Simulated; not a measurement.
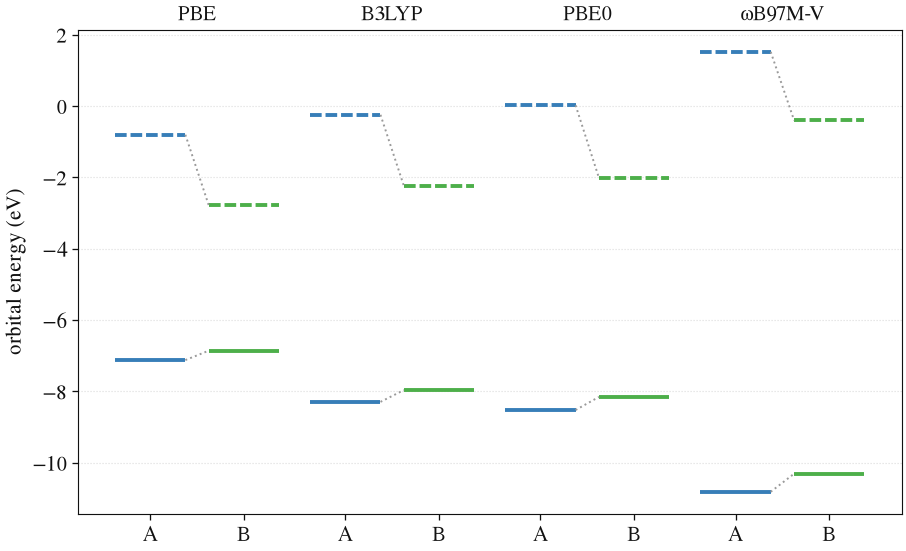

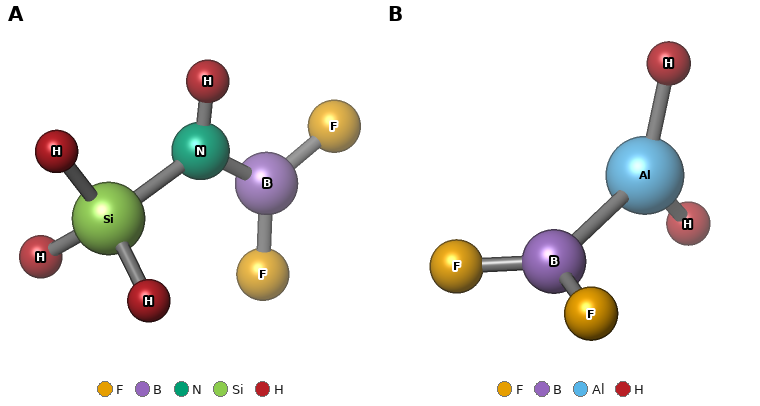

One change: A, BSiNH₄F₂ (SMILES FB(F)N[SiH3]), becomes B, AlBH₂F₂ (SMILES F[B](F)[AlH2]). SiNH₄ (bound through N) on B is replaced by AlH₂. HOMO (solid) and LUMO (dashed) computed in def2-TZVPP at PBE0-D4/def2-TZVP geometries, both minima by their frequencies, gas phase. Empty levels above zero depend strongly on the basis.

Q: What does the change do to HOMO and LUMO?

A: PBE: the HOMO rises by 0.26 eV, the LUMO falls by 1.98 eV, and the separation goes from 6.32 to 4.07 eV. B3LYP: the HOMO rises by 0.33 eV, the LUMO falls by 2.00 eV, and the separation goes from 8.05 to 5.72 eV. PBE0: the HOMO rises by 0.37 eV, the LUMO falls by 2.04 eV, and the separation goes from 8.54 to 6.13 eV. ωB97M-V: the HOMO rises by 0.51 eV, the LUMO falls by 1.92 eV, and the separation goes from 12.33 to 9.90 eV.

Q: Do the functionals agree on the effect?

A: They agree on the direction for both levels; the HOMO shift lies between 0.26 and 0.51 eV and the LUMO shift between −2.04 and −1.92 eV, while the separations themselves differ by up to 6.0 eV between functionals.

Note: one conformer of each flexible molecule.
